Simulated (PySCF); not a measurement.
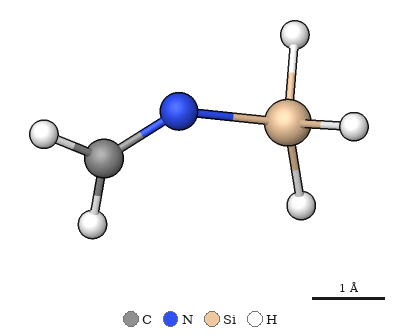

Starting structure of CH₅NSi. Style: ball-and-stick. Shown at a tilt.

The start comes from GFN2-xTB.

Method: PySCF 2.14.0, density-fitted response routines, PBE0-D3(BJ)/def2-SVP geometry optimisation, gas phase.

```xyz
8

C     1.5381   -0.1170    0.0165
N     0.4061   -0.3311    0.4895
Si   -1.2012    0.0720    0.0182
H     1.7396    0.4414   -0.9038
H     2.4154   -0.5019    0.5325
H    -1.6950    0.8325    1.1627
H    -1.8328   -1.2369   -0.1231
H    -1.3612    0.8504   -1.2171
```

What does the optimiser find from here?

Over 6 geometry steps the energy falls by 2.61 kcal/mol. Largest force component: 0.63 eV/Å at the start, 0.005 eV/Å at the end. H8 moves most after the best rigid fit: 0.23 Å. Largest moves by element: H 0.23 Å, N 0.15 Å, Si 0.07 Å, C 0.02 Å. Near-neighbour distances that change, for instance: Si3–H8 1.469 → 1.503 Å, N2–Si3 1.723 → 1.756 Å, Si3–H6 1.460 → 1.491 Å, C1–H5 1.088 → 1.107 Å. Among the angles between lasting bonds that change: C1–N2–Si3 134.7° → 125.1°, N2–Si3–H6 102.9° → 108.0°, N2–Si3–H8 117.1° → 112.7°. The run took roughly 9 core-seconds on a shared host.

Step by step:

```
step  E − E(0), kcal/mol  largest force component, eV/Å
   0                0.00                         0.6345
   1               -2.28                         0.1573
   2               -2.40                         0.2813
   3               -2.52                         0.1078
   4               -2.59                         0.0611
   5               -2.61                         0.0099
   6               -2.61                         0.0050
```

The structure at the end:

```xyz
8

C     1.5218   -0.1182    0.0201
N     0.4458   -0.4105    0.6097
Si   -1.1601    0.0411    0.0619
H     1.5871    0.4649   -0.9255
H     2.4948   -0.4434    0.4350
H    -1.8017    0.8518    1.1359
H    -1.9440   -1.2097   -0.1464
H    -1.1347    0.8333   -1.2152
```

After the run, drawn alike:

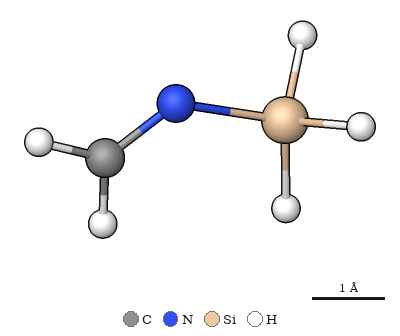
